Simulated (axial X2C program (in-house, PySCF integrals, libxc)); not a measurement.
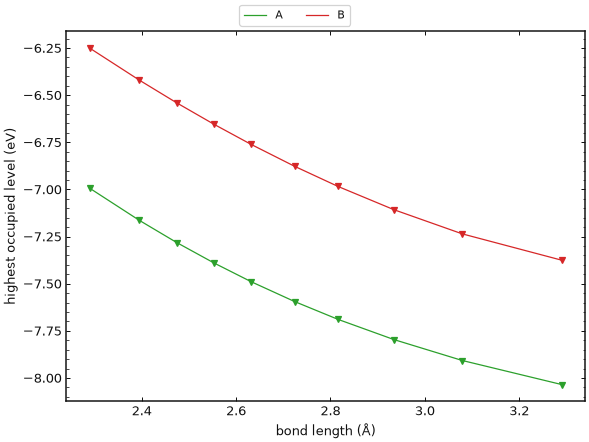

Highest occupied level of AtBr without and with spin-orbit coupling, each for the lowest determinant of its search. Two-component run: Diatomic molecule, all-electron two-component X2C with atomic mean field, collinear spin, one determinant with the occupation by ω held, closed shells restricted. Computed with an in-house axial X2C program; basis dyall-cv3z; with the Gaunt term; method PBE0; Ω = 0. The other run uses one-electron spin-free X2C with complex orbitals, without the two-electron relativistic terms, so the difference isn't spin-orbit coupling alone; closed shells. Straight lines join the computed points.

### The curves are spin-free and two-component. Which is which?

A: spin-free (−7.16 eV at 2.40 Å); B: two-component (−6.42 eV at 2.40 Å).

Caveats, for all or some of the runs: functional without a current term on a determinant with orbital currents, of the molecule or an atom.

Run times: of two timed runs behind this (inputs of 2 atoms), the shorter took 8.1 s of wall time and the longer 14 s, on one thread of Arm Neoverse V1. The hosts were shared with other jobs.
